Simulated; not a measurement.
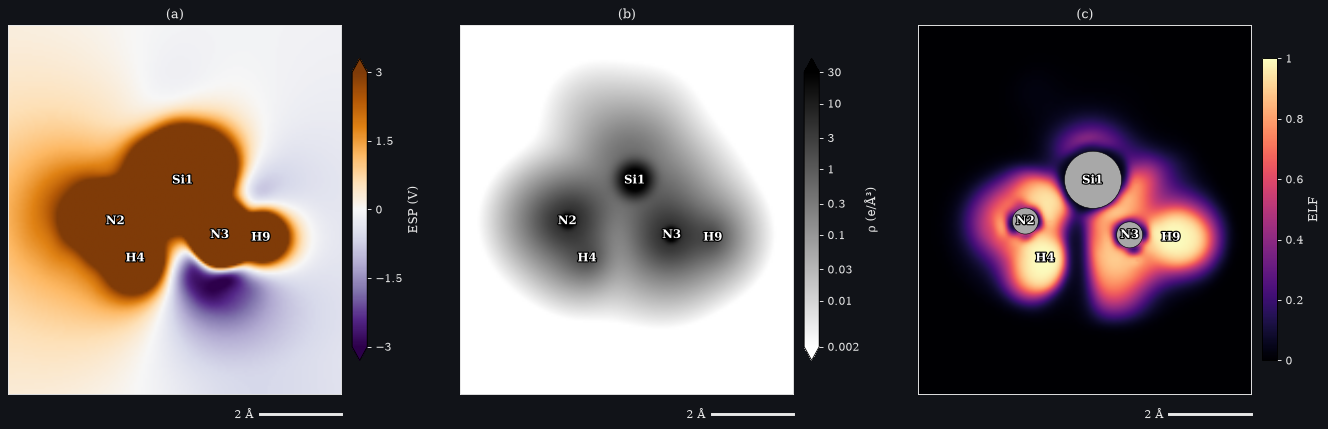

Figure. CH8N2Si. (a) molecular electrostatic potential; (b) total electron density; (c) ELF on the plane of atoms N2, Si1 and N3. Grey discs cover the atomic cores in the ELF map.

The product side of a reaction path; geometry: PBE0-D4/def2-TZVP.

Theory: RKS PBE0-D4/def2-TZVPP.

The calculation's input:

```
crystal:
  periodic: [false, false, false]
  atoms:
    - {symbol: Si, position_ang: [-0.450470, 0.494125, 0.111640]}
    - {symbol: N, position_ang: [1.364866, 0.440416, -0.567069]}
    - {symbol: N, position_ang: [-1.053975, 0.860856, -1.343042]}
    - {symbol: H, position_ang: [1.077332, 0.646424, -1.532780]}
    - {symbol: H, position_ang: [-0.242909, 1.487342, 1.226841]}
    - {symbol: C, position_ang: [-0.587100, -1.170936, 0.966315]}
    - {symbol: H, position_ang: [1.846120, -0.451240, -0.517885]}
    - {symbol: H, position_ang: [1.973365, 1.173127, -0.217810]}
    - {symbol: H, position_ang: [-2.011915, 1.064180, -1.571208]}
    - {symbol: H, position_ang: [0.153880, -1.294176, 1.762879]}
    - {symbol: H, position_ang: [-0.493884, -1.994930, 0.253537]}
    - {symbol: H, position_ang: [-1.575309, -1.255088, 1.428581]}
basis:
  gaussian: {orbitals: def2-TZVPP}
hamiltonian: {xc: pbe0, dispersion: d4}
output: {orbitals: {seedname: orbitals}}
```

Launched as:

```sh
dft run in.yaml --threads 4 --pin off --events-out ev --progress --plain --max-ram 9574MiB
```

> What do the fields say about this system?

The section cuts through Si, N and H sites.
Si–N (1.62 Å): the density is about 1.3 e/Å³ at the midpoint; the ELF peaks at about 0.85 between the atoms, as expected for a short, strongly polar bond.
N–H (1.01 Å): ρ is about 2.8 e/Å³ halfway; the ELF climbs to about 1 towards the hydrogen, as it does in any bond to H; an ordinary covalent bond to hydrogen.
The ELF also peaks beside N3, away from the bonds: lone-pair regions.
Outside the dense part of the molecule the potential is most negative (−3.1 V) near N3.

The PBE0-D4/def2-TZVPP run behind this (12 atoms in its input) took 1.6 s of wall time on 4 threads of Intel Xeon 6975P-C. The host was shared, so the time is rough. The program was a development build.
